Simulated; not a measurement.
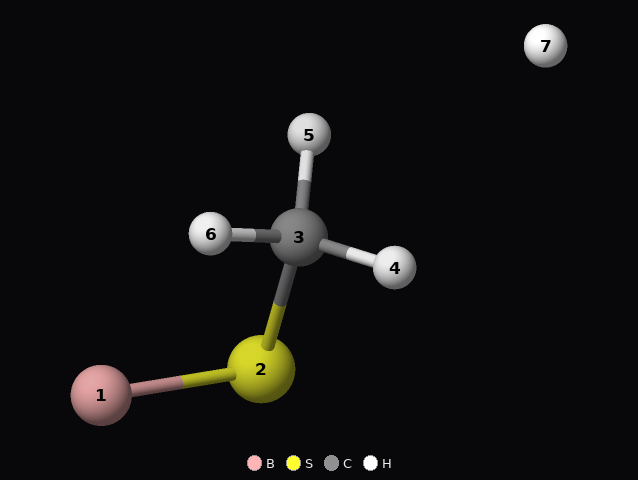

Charge 0, doublet. The geometry was computed by an optimisation with PBE-D4/def2-SVP. No frequency run is at hand to confirm it as a minimum.

List the bonds and their lengths.

```csv
bond,length (Å)
B1–S2,1.811
S2–C3,1.847
C3–H4,1.105
C3–H5,1.105
C3–H6,1.120
```

Cost: the calculation behind this (7 atoms in its input) needed 32 s on 2 threads of Arm Neoverse V2. The host was shared with other jobs. The program was a development build.
